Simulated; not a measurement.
# What BaTiO3 (model cell, started as cubic perovskite with Ti in the octahedra) distorts into, part 2 of 3

Which phase does BaTiO3 (model cell, started as cubic perovskite with Ti in the octahedra) fall into along its unstable mode, and how much energy does it gain?

DFT PBEsol, scalar-relativistic, plane waves, PAW; PAW set soft_1.

So far, highest frequency on the path or at a solved wavevector (cm⁻¹): step 2 (response at finite wavevector) 749. Also lowest frequency on the path (cm⁻¹): step 2 -188.

**5. Energy along the mode, all amplitudes (two of the runs are shown above)**

An imaginary frequency means negative curvature, so the energy should fall and then rise again as anharmonic terms take over.

Numbers from this step:

| Item | Value |
| --- | --- |
| depth at the lowest point sampled | 2.305 meV/atom |
| largest atomic shift at that point | 0.08 Å |

Table of energy from the parent by largest atomic shift:

```tsv
largest atomic shift (Å)	energy from the parent (meV/atom)
0.0000	0
0.0400	-1.25
0.0800	-2.31
0.1400	12.2
```

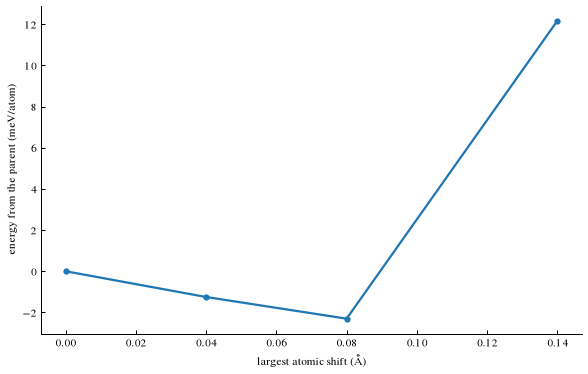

Energy from the parent against largest atomic shift.

Displacement at unit largest shift by atom:

```tsv
atom	x (Å)	y (Å)	z (Å)	size
Ba1	0.00	-0.01	-0.01	0.01
Ti2	0.00	-0.59	-0.59	0.83
O3	0.00	0.47	0.88	1.00
O4	0.00	0.88	0.47	1.00
O5	0.00	0.47	0.47	0.67
```

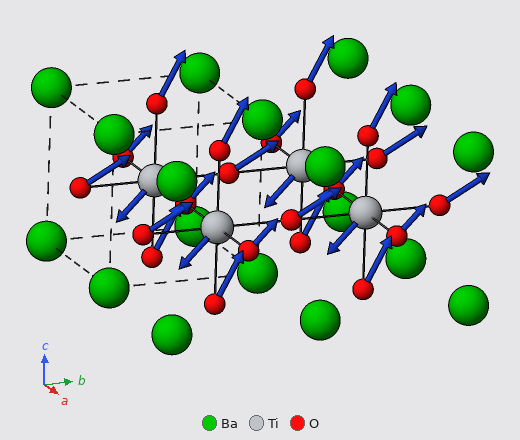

Displacement at unit largest shift as arrows, the longest 1.00 Å. 2×2×1 cells are drawn. Some periodic images of atoms are drawn too.

The lowest of the steps tried is at 0.08 Å, 2.31 meV/atom below the parent; the bottom of the well need not coincide with a step.

**6. Relaxation from the frozen mode**

Starting from the lowest point found, all atoms and the cell are let go, so that strain and other modes of the same symmetry can join in.

Contents of input.yaml:

```yaml
crystal:
  lattice:
    - [3.9701498195, 0.0, 0.0]
    - [0.0, 3.9701498195, 0.0]
    - [0.0, 0.0, 3.9701498195]
  atoms:
    - { symbol: Ba, position: [0.0, -0.0001810755, -0.0001810755] }
    - { symbol: Ti, position: [0.5, 0.4881904797, 0.4881904797] }
    - { symbol: O, position: [0.5, 0.5095796216, 0.0177276165] }
    - { symbol: O, position: [0.5, 0.0177276165, 0.5095796216] }
    - { symbol: O, position: [0.0, 0.5095796216, 0.5095796216] }
kpoints:
  mp_grid: { grid: [8, 8, 8] }
hamiltonian:
  xc: pbesol
  pseudopotentials: { kind: paw, paw: { folder: soft_1 }, xc_functional: pbe }
scf:
  occupations: { method: fixed }
output:
  forces: true
  stress: true
  eigenvalues: true
relax:
  adjacent_minimum: "off"
  f_tol: 0.002
  max_steps: 120
  cell: { stress_tol: 0.03 }
```

Command:

```bash
$ dft run input.yaml --threads 4 --pin off --max-ram 16384MiB --backend cpu --events-out ev --progress --plain --runs-dir out
```

Numbers of over 12 decimals in the logs are rounded to 6 here.

Output:

```text
[...]
Crystal: 5 atoms, lattice volume = 62.578 Å³
Basis set: ecut = 420 eV, 1237 PW (Γ), exchange–correlation on 54×54×54 points (8 copies of the dense FFT grid, shifted against one another)
Bands: 25, of which v1, the nominal top of the filled ones, is band 20 counted from 1 (19 counted from 0)
Symmetry: 4 space group operations
[...]
k-points: 105 of 512 (time reversal used)
[...]
SCF iter   1: F=—  HF=-10028.048420 eV  |F-HF|=—  |Δ(HF+E_count)|=         —  Δρ=5.55e-2  dr2=1.95e0  ethr=3.10e-3  ⟨swp⟩=4.7  Hψ=10181  notcnv=0  defer=219
[...]
SCF iter   9: F=-10027.633985 eV  HF=-10027.633985 eV  |F-HF|=9.12e-9  |Δ(HF+E_count)|=   1.57e-7  Δρ=5.83e-6  dr2=2.28e-8  ethr=2.50e-10  ⟨swp⟩=9.8  Hψ=14024  notcnv=0
SCF 1 converged in 9 iterations: F = -10027.633985 eV  dr2 = 2.28e-8
[...]
relax step   1: F+E_penalty+E_count = -10027.63398531 eV  Δ(F+E_penalty+E_count) = +0.000e0 eV  max|allowed force component| = 1.146e-1 eV/Å  Δτ_max = 0.0000 Å  P = +1.801 GPa  Ω = 62.578 Å³  (9 SCF iters, dr2 threshold 1.00e-7 eV, accepted)
Crystal: 5 atoms, lattice volume = 63.211 Å³
[...]
iter 1 solved again at ethr=2.82e-6 eV; its pass at ethr=3.10e-3 eV (dr2=1.13e-3 eV) is discarded
[...]
SCF iter   6: F=-10027.638052 eV  HF=-10027.638052 eV  |F-HF|=1.31e-7  |Δ(HF+E_count)|=   1.49e-7  Δρ=1.95e-5  dr2=1.95e-7  ethr=1.25e-9  ⟨swp⟩=8.9  Hψ=14254  notcnv=0
SCF 2 converged in 6 iterations: F = -10027.638052 eV  dr2 = 1.95e-7
relax step   2: F+E_penalty+E_count = -10027.63805197 eV  Δ(F+E_penalty+E_count) = -4.067e-3 eV  max|allowed force component| = 5.166e-2 eV/Å  Δτ_max = 0.0092 Å  P = -0.043 GPa  Ω = 63.211 Å³  energy of the carried Pulay correction = -1.731e-3 eV  (6 SCF iters, dr2 threshold 5.00e-7 eV, accepted)
Crystal: 5 atoms, lattice volume = 63.300 Å³
[...]
SCF iter   5: F=-10027.638592 eV  HF=-10027.638592 eV  |F-HF|=1.02e-7  |Δ(HF+E_count)|=   2.30e-8  Δρ=2.06e-5  dr2=2.06e-7  ethr=1.25e-9  ⟨swp⟩=8.6  Hψ=14079  notcnv=0
SCF 3 converged in 5 iterations: F = -10027.638592 eV  dr2 = 2.06e-7
relax step   3: F+E_penalty+E_count = -10027.63859181 eV  Δ(F+E_penalty+E_count) = -5.398e-4 eV  max|allowed force component| = 6.754e-2 eV/Å  Δτ_max = 0.0056 Å  P = -0.309 GPa  Ω = 63.300 Å³  energy of the carried Pulay correction = -1.973e-3 eV  (5 SCF iters, dr2 threshold 5.00e-7 eV, accepted)
[...]
relax step   4: F+E_penalty+E_count = -10027.63924522 eV  Δ(F+E_penalty+E_count) = -6.534e-4 eV  max|allowed force component| = 4.980e-2 eV/Å  Δτ_max = 0.0040 Å  P = -0.170 GPa  Ω = 63.274 Å³  energy of the carried Pulay correction = -1.904e-3 eV  (4 SCF iters, dr2 threshold 5.00e-7 eV, accepted)
[...]
relax step   5: F+E_penalty+E_count = -10027.63933947 eV  Δ(F+E_penalty+E_count) = -9.425e-5 eV  max|allowed force component| = 2.167e-2 eV/Å  Δτ_max = 0.0167 Å  P = -0.184 GPa  Ω = 63.520 Å³  energy of the carried Pulay correction = -2.569e-3 eV  (7 SCF iters, dr2 threshold 2.09e-7 eV, accepted)
[...]
relax step   6: F+E_penalty+E_count = -10027.63984308 eV  Δ(F+E_penalty+E_count) = -5.036e-4 eV  max|allowed force component| = 3.940e-3 eV/Å  Δτ_max = 0.0042 Å  P = +0.007 GPa  Ω = 63.400 Å³  energy of the carried Pulay correction = -2.245e-3 eV  (5 SCF iters, dr2 threshold 4.00e-7 eV, accepted)
[...]
relax step   7: F+E_penalty+E_count = -10027.63981129 eV  Δ(F+E_penalty+E_count) = +3.178e-5 eV  max|allowed force component| = 6.231e-4 eV/Å  Δτ_max = 0.0005 Å  P = -0.004 GPa  Ω = 63.412 Å³  energy of the carried Pulay correction = -2.279e-3 eV  (6 SCF iters, dr2 threshold 9.70e-10 eV, accepted)
[...]
relax step   8: F+E_penalty+E_count = -10027.64261187 eV  Δ(F+E_penalty+E_count) = -2.801e-3 eV  max|allowed force component| = 5.232e-4 eV/Å  Δτ_max = 0.0000 Å  P = +0.056 GPa  Ω = 63.412 Å³  stress off target by 9.74e-2 GPa  SCF on the basis re-selected at this cell (its energy is not comparable with the rows above)  (7 SCF iters)
[...]
relax step   9: F+E_penalty+E_count = -10027.64251994 eV  Δ(F+E_penalty+E_count) = +9.193e-5 eV  max|allowed force component| = 6.390e-4 eV/Å  Δτ_max = 0.0011 Å  P = -0.006 GPa  Ω = 63.453 Å³  energy of the carried Pulay correction = -1.063e-4 eV  (5 SCF iters, dr2 threshold 2.37e-8 eV, accepted)
[...]
SCF iter   7: F=-10027.642629 eV  HF=-10027.642629 eV  |F-HF|=5.46e-12  |Δ(HF+E_count)|=  6.00e-11  Δρ=1.66e-7  dr2=7.77e-12  ethr=1.00e-12  ⟨swp⟩=10.4  Hψ=16681  notcnv=0
SCF 10 converged in 7 iterations: F = -10027.642629 eV  dr2 = 7.77e-12
relax step  10: F+E_penalty+E_count = -10027.64262944 eV  Δ(F+E_penalty+E_count) = -1.095e-4 eV  max|allowed force component| = 6.171e-4 eV/Å  Δτ_max = 0.0000 Å  P = -0.005 GPa  Ω = 63.453 Å³  stress off target by 1.09e-2 GPa  SCF on the basis re-selected at this cell (its energy is not comparable with the rows above)  (7 SCF iters)
[...]
SCF converged after 7 iterations
Free energy (F): -10027.642629 eV
[...]
Internal energy: -10027.642629 eV  (E = F + TS)
E sigma→0 (E₀):  -10027.642629 eV
Fermi energy:    10.271949 eV
[...]
--- Forces (eV/Å), atoms counted from 1 ---
  atom   1  Ba     0.00000000    -0.00061744    -0.00061744
  atom   2  Ti     0.00000000    -0.00029819    -0.00029819
  atom   3  O     -0.00000000     0.00054176     0.00037729
  atom   4  O     -0.00000000     0.00037729     0.00054176
  atom   5  O      0.00000000    -0.00000493    -0.00000493
  max |Σ_I F_I| component: 1.49e-6 eV/Å
--- Stress (GPa, compression-positive) ---
       -0.003217       0.000000       0.000000
        0.000000      -0.005776      -0.005104
        0.000000      -0.005104      -0.005776
  P = ⅓ Tr σ = -0.0049 GPa (-0.049 kbar)
--- Band table (eV; the first three rows and the last of 105) ---
  k-point 0: bands = [... 16 lower, 9.0931, 9.8665, 9.8755, 9.9668, 12.4213, 12.6171, 12.6827, 14.7511, ... 1 higher]
  k-point 1: bands = [... 16 lower, 8.9878, 9.6041, 9.7848, 9.9053, 12.5051, 12.8085, 12.8532, 14.7594, ... 1 higher]
  k-point 2: bands = [... 16 lower, 8.7251, 9.0608, 9.6114, 9.7438, 12.5660, 13.3467, 13.3522, 14.7558, ... 1 higher]
  k-point 104: bands = [... 16 lower, 7.9452, 10.1288, 10.2550, 10.2719, 14.6710, 14.7036, 14.7923, 16.8812, ... 1 higher]
--- Relaxed structure (8 steps of the walk, 8 accepted, 2 SCFs on fresh bases) ---
  F+E_penalty+E_count = -10027.64262944 eV   max|allowed force component| = 6.171e-4 eV/Å   (the final SCF, on the basis selected at the relaxed cell)
  cell:  # Å, volume = 63.4526 Å³
    - [3.949998, 0, 0]
    - [0, 4.007993, 0.00735735]
    - [0, 0.00735735, 4.007993]
  atoms:
    - { symbol: Ba, position: [0, -0.00274405, -0.00274405] }
    - { symbol: Ti, position: [0.5, 0.484482, 0.484482] }
    - { symbol: O, position: [0.5, 0.510623, 0.019554] }
    - { symbol: O, position: [0.5, 0.019554, 0.510623] }
    - { symbol: O, position: [0, 0.512982, 0.512982] }
```

Wall time 60 s (4 threads of Arm Neoverse V1, shared host); peak memory 0.53 GiB.

Relaxation path:

```tsv
step	energy less that of the first step (eV)	largest force component (eV/Å)	pressure (GPa)	volume (Å³)
1	0.0000	0.1146	1.80	62.58
2	-0.0041	0.0517	-0.04	63.21
3	-0.0046	0.0675	-0.31	63.30
4	-0.0053	0.0498	-0.17	63.27
5	-0.0054	0.0217	-0.18	63.52
6	-0.0059	0.0039	0.01	63.40
7	-0.0058	0.0006	0.00	63.41
8*	-0.0086	0.0005	0.06	63.41
9	-0.0085	0.0006	-0.01	63.45
10*	-0.0086	0.0006	0.00	63.45
```

Relaxation steps marked * repeat the geometry before them on a plane-wave basis chosen anew for their cell, so energy and pressure can jump there.

Forces are held to the 4 operations that the run works with; a distortion that breaks them can't arise in this run.

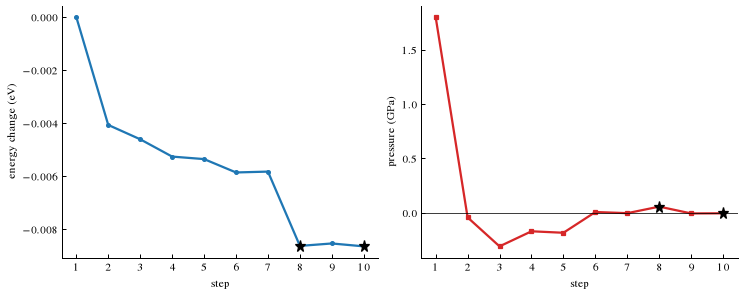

Energy and pressure along the relaxation. Stars mark steps on a basis chosen anew.

```tsv
conventional cell, symmetrised	before	after	change
a (Å)	3.970	3.950	-0.5 %
b (Å)	5.615	5.658	+0.8 %
c (Å)	5.615	5.679	+1.1 %
volume (Å³/atom)	12.52	12.69	+1.4 %
```

The atoms that moved most (Å, as changes of fractional coordinates times the final cell):

```tsv
atom	dx	dy	dz	length
Ti2	0.000	-0.015	-0.015	0.021
O5	0.000	0.014	0.014	0.019
Ba1	0.000	-0.010	-0.010	0.015
O4	0.000	0.007	0.004	0.008
O3	0.000	0.004	0.007	0.008
```

The relaxed structure:

```xyz
5
Lattice="3.9500 0.0000 0.0000 0.0000 4.0080 0.0074 0.0000 0.0074 4.0080" Properties=species:S:1:pos:R:3 pbc="T T T"
Ba    0.0000   -0.0110   -0.0110
Ti    1.9750    1.9454    1.9454
O     1.9750    2.0467    0.0821
O     1.9750    0.0821    2.0467
O     0.0000    2.0598    2.0598
```

Numbers from this step:

```
pressure          : -0.004923 GPa
gap on the k-mesh : 2.149 eV
volume per atom   : 12.69 Å³
```

The distorted start has space group Amm2; the relaxation ends in Amm2.

**7. The new phase in its own primitive cell**

The relaxed structure is symmetrised, reduced to its primitive cell and relaxed tightly, as its phonons need.

input.yaml, the sections that differ from step 6:

```yaml
crystal:
  lattice:
    - [3.9499975804, 0.0, 0.0]
    - [0.0, 2.8288767302, 2.839281592]
    - [0.0, -2.8288767302, 2.839281592]
  atoms:
    - { symbol: Ba, position: [0.0, 0.9972559498, 0.9972559498] }
    - { symbol: Ti, position: [0.5, 0.4844818218, 0.4844818218] }
    - { symbol: O, position: [0.5, 0.5106231459, 0.0195538007] }
    - { symbol: O, position: [0.5, 0.0195538007, 0.5106231459] }
    - { symbol: O, position: [0.0, 0.5129815456, 0.5129815456] }
kpoints:
  mp_grid: { grid: [6, 6, 6] }
relax:
  adjacent_minimum: "off"
  f_tol: 0.001
  max_steps: 60
  cell: { stress_tol: 0.01 }
# hamiltonian, scf, output: as in step 6
```

Output:

```text
[...]
Crystal: 5 atoms, lattice volume = 63.453 Å³
Basis set: ecut = 420 eV, 1229 PW (Γ), exchange–correlation on 54×54×54 points (8 copies of the dense FFT grid, shifted against one another)
Bands: 25, of which v1, the nominal top of the filled ones, is band 20 counted from 1 (19 counted from 0)
Symmetry: 4 space group operations
[...]
k-points: 52 of 216 (time reversal used)
[...]
cell:  # Å, volume = 63.4512 Å³
    - [3.949971, 0, 0]
    - [0, 2.828873, 2.839242]
    - [0, -2.828873, 2.839242]
  atoms:
    - { symbol: Ba, position: [0, 0.997224, 0.997224] }
    - { symbol: Ti, position: [0.5, 0.484464, 0.484464] }
    - { symbol: O, position: [0.5, 0.510679, 0.019556] }
    - { symbol: O, position: [0.5, 0.019556, 0.510679] }
    - { symbol: O, position: [0, 0.512973, 0.512973] }
[key lines of the parts left out:]
SCF converged after 10 iterations
Free energy (F): -10027.642645 eV
Fermi energy:    10.272089 eV
P = ⅓ Tr σ = -0.0004 GPa (-0.004 kbar)
```

Elapsed: 15 s, on 4 threads; peak memory 0.46 GiB; 58 s of CPU time.

Little changed from the start: no atom moved by 0.005 Å and no cell edge by 0.1 %.

Numbers from this step:

| Property | Result |
| --- | --- |
| pressure | -4.09e-4 GPa |
| gap on the k-mesh | 2.150 eV |
| direct gap on mesh | 2.456 eV |

The largest force component left is 0.95 meV/Å and the pressure is 0.000 GPa, within the tolerances set. The cell now holds 12.69 Å³/atom.

(Part 2 of 3 ends here.)

[Logs are printed without paths, hosts, clocks, repeated set-up lines and the standing remarks that a program may print on its own settings, such as how far it seeks lower states.]

[Hosts, paths, dates, database ids (printed as entryN), source tags and the programs' standing remarks are cut or masked in the printed files.]
